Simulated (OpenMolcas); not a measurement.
# CH (SMILES [CH]): levels of theory compared

We compute a comparison of 6 runs (U-r2SCAN/6-31G**, UB3LYP/6-31G**, UPBE/6-31G**, UPBE0/6-31G**, USVWN5/6-31G**, ROCCSD(T)/6-31G**) of CH. 

The calculation is run with OpenMolcas 26.06.

### 1 The structure to begin with

CH: 2 atoms, total charge 0, spin state doublet. SMILES: `[CH]`. The C1–H2 distance was set to 1.950 Å, away from the relaxed value.

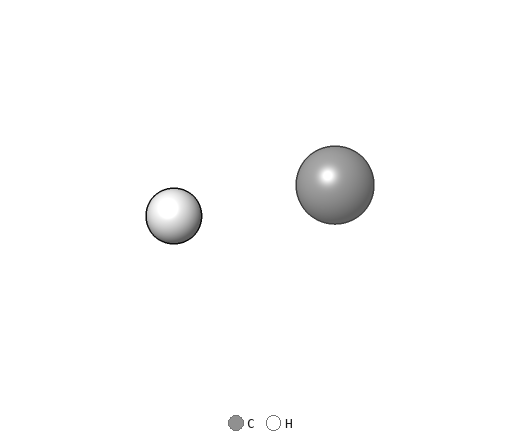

Viewed from a chosen angle; carbon grey, hydrogen white.

### 2 A single-point energy at U-r2SCAN/6-31G(d,p) (spherical functions) (run 1)

Contents of calc.inp:

```
* CH Kohn-Sham DFT
>>> EXPORT MOLCAS_PRINT=2
&GATEWAY
BasLib=$CurrDir
Coord
2
bohr
C      0.00000000     0.00000000    -1.57935751
H      0.00000000     0.00000000     2.10579741
Basis=6-31Gss
Group=NoSym
&SEWARD
GridInput
Grid=UltraFine
End of Grid
&SCF
UHF
Spin=2
KSDFT=2
1.0 MGGA_X_R2SCAN
1.0 MGGA_C_R2SCAN
Thresholds=1e-10 1e-07 1e-07 1e-05
PrOrbitals=1 1
```

The basis set 6-31G** is read from a file made from the Basis Set Exchange's data (not shown).

On the command line:

```console
$ export MOLCAS_MEM=1860
$ pymolcas calc.inp > calc.log
```

Output:

```text
--- Start Module: gateway ---
[...]
--- Stop Module: gateway /rc=_RC_ALL_IS_WELL_ ---
--- Start Module: seward ---
[...]
      Basis functions           19
--- Stop Module: seward /rc=_RC_ALL_IS_WELL_ ---
--- Start Module: scf ---
[...]
       Convergence after  19 Iterations
[...]
::    Total KS-DFT energy                             -38.3556133178
[...]
      Total spin, S                                     0.6425937871
[...]
      Total electronic charge=    7.000000
      Total            charge=   -0.000000
[...]
      Dipole Moment (debye):
      Origin of the operator (angstrom)=    0.0000    0.0000   -0.6847
                   X= -2.6860E-16               Y=  4.6330E-16               Z= -2.0116E-01           Total=  2.0116E-01
      Quadrupole Moment (debye*angstrom):
[...]
--- Stop Module: scf /rc=_RC_ALL_IS_WELL_ ---
[...]
```

Wall time 7.2 s (1 thread of Arm Neoverse V1, shared host); peak memory 0.37 GiB.

### 3 The energy at UB3LYP/6-31G(d,p) (spherical functions) (run 2)

Contents of calc.inp:

```
* CH Kohn-Sham DFT
>>> EXPORT MOLCAS_PRINT=2
&GATEWAY
BASLIB=$CurrDir
COORD
2
bohr
C      0.00000000     0.00000000    -1.57935751
H      0.00000000     0.00000000     2.10579741
BASIS=6-31Gss
GROUP=NoSym
&SEWARD
GRIDINPUT
Grid=UltraFine
End of Grid
&SCF
UHF
SPIN=2
KSDFT=B3LYP
THRESHOLDS=1e-10 1e-07 1e-07 1e-05
PRORBITALS=1 1
```

The basis set 6-31G** is read from a file made from the Basis Set Exchange's data (not shown).

On the command line:

```console
$ export MOLCAS_MEM=1860
$ pymolcas calc.inp > calc.log
```

Output:

```text
--- Start Module: gateway ---
[...]
--- Stop Module: gateway /rc=_RC_ALL_IS_WELL_ ---
--- Start Module: seward ---
[...]
      Basis functions           19
--- Stop Module: seward /rc=_RC_ALL_IS_WELL_ ---
--- Start Module: scf ---
[...]
       Convergence after  17 Iterations
[...]
::    Total KS-DFT energy                             -38.3858121782
[...]
      Total spin, S                                     0.5941935989
[...]
      Total electronic charge=    7.000000
      Total            charge=   -0.000000
[...]
      Dipole Moment (debye):
      Origin of the operator (angstrom)=    0.0000    0.0000   -0.6847
                   X= -2.8453E-16               Y=  3.7675E-16               Z= -2.5932E-01           Total=  2.5932E-01
      Quadrupole Moment (debye*angstrom):
[...]
--- Stop Module: scf /rc=_RC_ALL_IS_WELL_ ---
[...]
```

Wall time 5.4 s (1 thread of Arm Neoverse V1, shared host); peak memory 0.37 GiB.

Run 3 isn't shown in full; the table further down has it.

### 4 The energy at UPBE0/6-31G(d,p) (spherical functions) (run 4)

Contents of calc.input:

```
&GATEWAY
BasLib = $CurrDir
Coord
2
bohr
C      0.00000000     0.00000000    -1.57935751
H      0.00000000     0.00000000     2.10579741
Basis = 6-31Gss
Group = NoSym
&SEWARD
GridInput
Grid=UltraFine
End of Grid
&SCF
UHF
Spin = 2
KSDFT = PBE0
Thresholds = 1e-10 1e-07 1e-07 1e-05
PrOrbitals = 1 1
```

The basis set 6-31G** is read from a file made from the Basis Set Exchange's data (not shown).

On the command line:

```console
$ export MOLCAS_MEM=1860
$ pymolcas calc.input > calc.log
```

Output:

```text
--- Start Module: gateway ---
[...]
--- Stop Module: gateway /rc=_RC_ALL_IS_WELL_ ---
--- Start Module: seward ---
[...]
      Basis functions           19
--- Stop Module: seward /rc=_RC_ALL_IS_WELL_ ---
--- Start Module: scf ---
[...]
       Convergence after  15 Iterations
[...]
::    Total KS-DFT energy                             -38.3259991304
[...]
      Total spin, S                                     0.6269230620
[...]
      Total electronic charge=    7.000000
      Total            charge=   -0.000000
[...]
      Dipole Moment (debye):
      Origin of the operator (angstrom)=    0.0000    0.0000   -0.6847
                   X=  1.7167E-16               Y=  1.1749E-16               Z= -1.9880E-01           Total=  1.9880E-01
      Quadrupole Moment (debye*angstrom):
[...]
--- Stop Module: scf /rc=_RC_ALL_IS_WELL_ ---
[...]
```

It took 4.5 s on 1 thread of Arm Neoverse V1, shared host; peak memory 0.37 GiB.

Run 5 isn't shown in full; the table further down has it.

### 5 A single-point energy at ROCCSD(T)/6-31G(d,p) (spherical functions) (run 6)

Contents of calc.inp:

```
* CH CCSD(T)
>>> EXPORT MOLCAS_PRINT=2
&GATEWAY
BasLib
$CurrDir
Coord
2
bohr
C      0.00000000     0.00000000    -1.57935751
H      0.00000000     0.00000000     2.10579741
Basis
6-31Gss
Group
NoSym
&SEWARD
&SCF
UHF
Spin
2
Thresholds
1e-10 1e-07 1e-07 1e-05
PrOrbitals
1 1
&RASSCF
FileOrb
$Project.UnaOrb
Spin
2
Nactel
1 0 0
Inactive
3
Ras2
1
OutOrbitals
Canonical
OrbListing
Nothing
&MOTRA
JobIph
Frozen
1
&CCSDT
CCT
Triples
3
Iterations
80
Accuracy
1e-08
Extrapolation
5 4
```

The basis set 6-31G** is read from a file made from the Basis Set Exchange's data (not shown).

On the command line:

```console
$ export MOLCAS_MEM=1860
$ pymolcas calc.inp > calc.log
```

Output:

```text
--- Start Module: gateway ---
[...]
--- Stop Module: gateway /rc=_RC_ALL_IS_WELL_ ---
[...]
      Basis functions           19
[...]
       Convergence after  30 Iterations
[...]
::    Total SCF energy                                -38.1859691055
[...]
      Total spin, S                                     0.8125456914
[...]
      Number of active orbitals                  1
[...]
      Spin quantum number                      0.5
[...]
      Active orbitals                            1
[...]
      Number of CSFs                             1
[...]
      Number of root(s) required                 1
[...]
      Convergence after 10 iterations
[...]
      printout of CI-coefficients larger than  0.05 for root  1
      energy=     -38.143352
      conf/sym  1     Coeff  Weight
             1  u   1.00000 1.00000
      Natural orbitals and occupation numbers for root  1
      sym 1:   1.000000
      ************************************************************************************************************************
      *                                                    Final results                                                     *
[...]
::    RASSCF root number  1 Total energy:    -38.14335154
[...]
      Total electronic charge=    7.000000
      Total            charge=   -0.000000
[...]
      Dipole Moment (debye):
      Origin of the operator (angstrom)=    0.0000    0.0000   -0.6847
                   X= -2.9397E-15               Y=  3.1130E-15               Z= -5.4331E-01           Total=  5.4331E-01
      Quadrupole Moment (debye*angstrom):
[...]
--- Start Module: motra ---
[...]
      *** WARNING: Default frozen orbitals is overwritten by user input.
      *** Default values:   1
[...]
--- Stop Module: motra /rc=_RC_ALL_IS_WELL_ ---
--- Start Module: ccsdt ---
[...]
      Convergence after                    24  Iterations
      Total energy (diff) :     -38.27939908      -0.00000000
[...]
 METHOD                       : CCSD+T(CCSD)+<T3(1)WT1>+<T3(1)UT2> = CCSD(T)
[...]
       CCSD     =       -38.2793990781408
[...]
--- Stop Module: ccsdt /rc=_RC_ALL_IS_WELL_ ---
[...]
```

Run time: 3 s. Hardware: 1 thread of Arm Neoverse V1, shared host; peak memory 0.37 GiB.

### 6 All runs side by side

```
run                                    level  integration grid  frozen core orbitals  energy (Eh)  dipole moment (D)  HOMO energy (eV)  LUMO energy (eV)  wall time
  1   U-r2SCAN/6-31G** (spherical functions)         UltraFine                     –   -38.355613               0.20             -6.56             -4.99      7.2 s
  2     UB3LYP/6-31G** (spherical functions)         UltraFine                     –   -38.385812               0.26             -7.37             -4.19      5.4 s
  3       UPBE/6-31G** (spherical functions)         UltraFine                     –   -38.325131               0.25             -5.97             -5.43      4.2 s
  4      UPBE0/6-31G** (spherical functions)         UltraFine                     –   -38.325999               0.20             -7.69             -3.95      4.5 s
  5     USVWN5/6-31G** (spherical functions)         UltraFine                     –   -37.985430               0.12             -5.84             -5.75      3.6 s
  6  ROCCSD(T)/6-31G** (spherical functions)                 –                     1   -38.284328                  –                 –                 –        3 s
```

### 7 What came out

| quantity | value |
| --- | --- |
| run 6: total energy | -38.28433 Eh |
| run 6: (T) correction | -4.93 mEh |

In words: Over runs 1, 2, 3, 4, 5 the dipole moment (its size) runs from 0.12 D (USVWN5/6-31G**) to 0.26 D (UB3LYP/6-31G**). Totals of different functionals can't be ranked against each other. Spin contamination of the reference: run 1 ⟨S²⟩ = 1.06, run 4 ⟨S²⟩ = 1.02, run 2 ⟨S²⟩ = 0.95. All runs together took 28 s, the longest 7.2 s.
